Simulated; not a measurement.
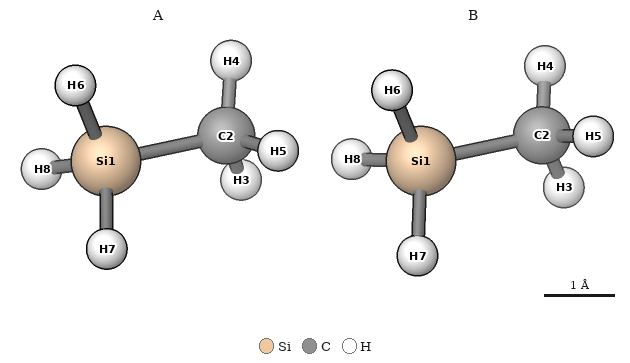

Two geometries of CH₆Si, drawn at one scale. One is the start of a relaxation, the other its converged end. A ball-and-stick model, seen at a tilt.

Computed with an electronic-structure code, RKS PBE0-D4/def2-SVPD. Set-up: no spin polarisation; force threshold 0.02 eV/Å; at most 40 steps.

### Which geometry has the lower energy?

Structure B is the relaxed one. The run prepares the start of a later molecular dynamics calculation, from a guessed geometry. After 5 accepted moves (6 points after the start) the energy has fallen by 0.068 eV. The largest force component goes from 0.6 to 0.017 eV/Å. The line search rejected the trial step at point 4 of the run, counted from 0. The largest moves after the best rigid fit, 0.21 Å, are those of H3, H4 and H5. By element the largest moves are H 0.21 Å, C 0.01 Å. Si stays in place. Near-neighbour distances that change, for instance: Si1–H6 1.460 → 1.495 Å, Si1–C2 1.870 → 1.880 Å, C2–H3 1.110 → 1.100 Å. Cost: 8 s on 1 thread of Intel(R) Xeon(R) 6975P-C (Granite Rapids), with other jobs on the host, peak memory 0.17 GiB.
